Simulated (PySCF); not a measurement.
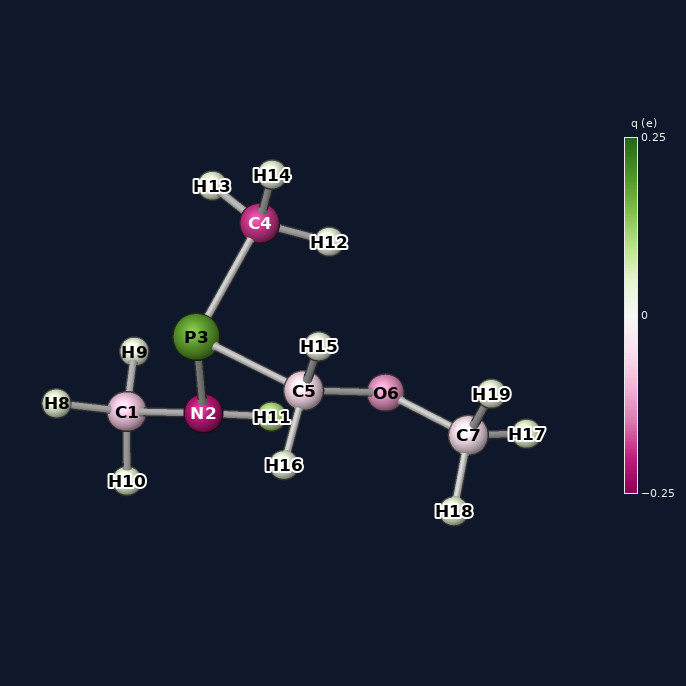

Atoms are coloured by their Hirshfeld charges. Computed geometry: GFN2-xTB optimisation. No frequency run is at hand to confirm it as a minimum. Method: PBE0/pcSseg-1, gas phase (PySCF 2.14.0).

Question: Which atom carries the highest charge (most positive or least negative)?

Answer: P3 (0.18 e).

Question: And the lowest?

Answer: N2 (−0.21 e).

Give the Hirshfeld charges atom by atom.

```tsv
atom	value (e)
C1	−0.07
N2	−0.21
P3	0.18
C4	−0.18
C5	−0.05
O6	−0.12
C7	−0.04
H8	0.04
H9	0.03
H10	0.04
H11	0.10
H12	0.03
H13	0.04
H14	0.04
H15	0.03
H16	0.03
H17	0.05
H18	0.04
H19	0.04
```

The geometry is semi-empirical. Around P such bond lengths and angles can be off by a tenth of an ångström or more and by several degrees, and values that hang on the shape move with them.

The PBE0/pcSseg-1 NMR shielding run behind this (19 atoms in its input) took 70 s on one thread (processor not recorded).
